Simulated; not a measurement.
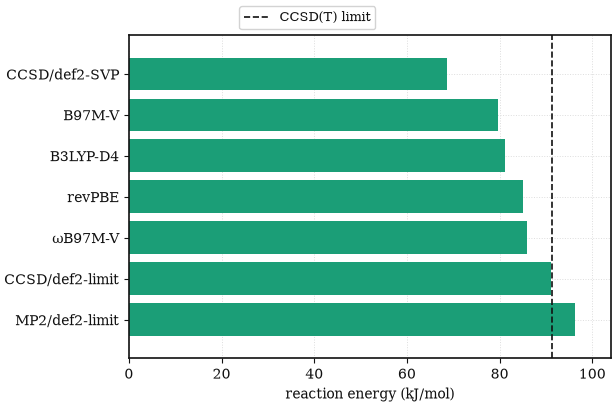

Electronic reaction energy of CH₄F₂Ge ([CH3][GeH]([F])[F]) + C₂H₆O (CCO) → C₃H₈O (CCOC) + GeH₂F₂ ([F][GeH2][F]) (SMILES in brackets) at several levels (functionals in def2-TZVPP unless a basis is named), isolated molecules at PBE0-D4 triple-zeta geometries, minima by their frequencies, no zero-point or thermal terms. The line is frozen-core CCSD(T) at the basis limit (MP2 extrapolated from triple and quadruple zeta, plus CCSD(T) less MP2 in a smaller set). No dispersion term is added to revPBE. The distance of CCSD/def2-SVP to the limit includes basis error. The limit lies 4.2 kJ/mol from CCSD(T)/def2-TZVPP, so the line itself is uncertain by a part of that.

Question: What do zero-point energy and temperature add?

Answer: Zero-point change −1.7 kJ/mol; at 298.15 K and 1 bar the CCSD(T) limit plus thermal terms gives an enthalpy of reaction of 87.8 and a free energy of 92.4 kJ/mol (harmonic PBE0-D4 modes, ideal gas).

Question: Give the values.

Answer:
| level | kJ/mol | less CCSD(T) limit |
| --- | --- | --- |
| CCSD/def2-SVP | 68.6 | −22.8 |
| B97M-V | 79.6 | −11.8 |
| B3LYP-D4 | 81.2 | −10.2 |
| revPBE | 85.1 | −6.3 |
| ωB97M-V | 85.9 | −5.5 |
| CCSD/def2-limit | 91.0 | −0.3 |
| MP2/def2-limit | 96.3 | 4.9 |
| CCSD(T) limit | 91.4 | 0.0 |

Note: no scalar relativity up to krypton; outer-core shells are correlated without core-valence functions, which makes the correlated values less sure; one conformer of each flexible molecule.
